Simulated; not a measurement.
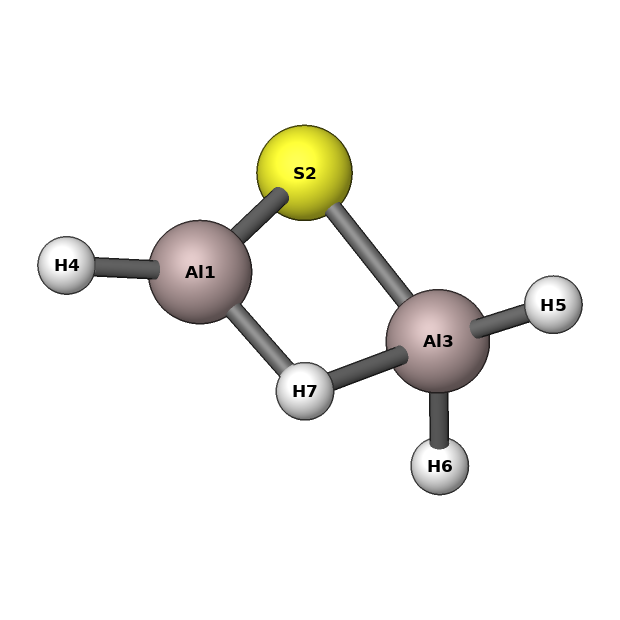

The questions are on Mulliken charges. Computed geometry: PBE0-D4/def2-TZVP optimisation. No frequency run is at hand to confirm it as a minimum. Level of theory: RKS PBE0-D4/def2-TZVP.

List the Mulliken charges.

```
atom  value (e)
 Al1       0.36
  S2      −0.32
 Al3       0.30
  H4      −0.05
  H5      −0.12
  H6      −0.12
  H7      −0.06
```

Mulliken values depend strongly on the basis set and can even reverse the polarity of a bond.

The PBE0-D4/def2-TZVP run behind this (7 atoms in its input) took 18 s of wall time on 2 threads of Arm Neoverse V2. The host was shared, and the program was a development build.
